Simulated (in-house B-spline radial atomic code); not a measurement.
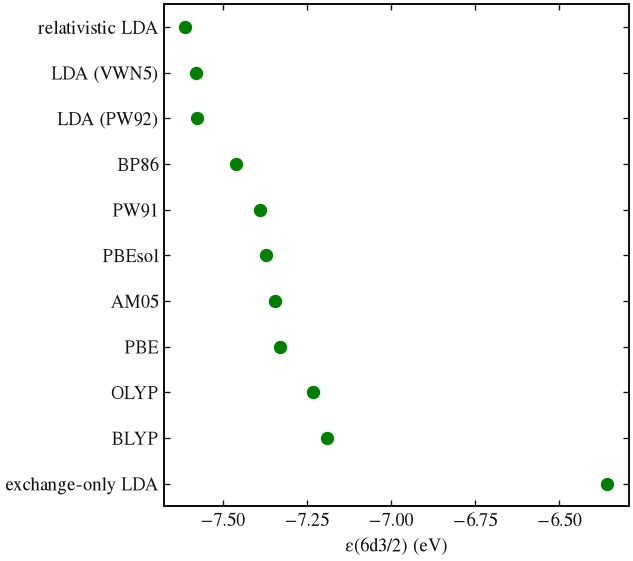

Atomic meitnerium (Mt); electrons: [Rn] 5f14 6d7 7s2 (open shells shared over both j by 2j + 1). All runs are Dirac and spherical, computed with an in-house B-spline radial code. The plot shows the eigenvalue (eV) of the 6d3/2 orbital by 11 methods.

> Rank the methods.

The deepest is relativistic LDA (−7.61) and the shallowest exchange-only LDA (−6.36), a spread of 1.25 eV. In order (eV): relativistic LDA (−7.61), LDA (VWN5) (−7.58), LDA (PW92) (−7.58), BP86 (−7.46), PW91 (−7.39), PBEsol (−7.37), AM05 (−7.34), PBE (−7.33), OLYP (−7.23), BLYP (−7.19), exchange-only LDA (−6.36).

Timing: 11 timed runs behind this needed 3.7 to 4.1 s of wall time each (median 3.7 s), on one thread (processor not recorded).
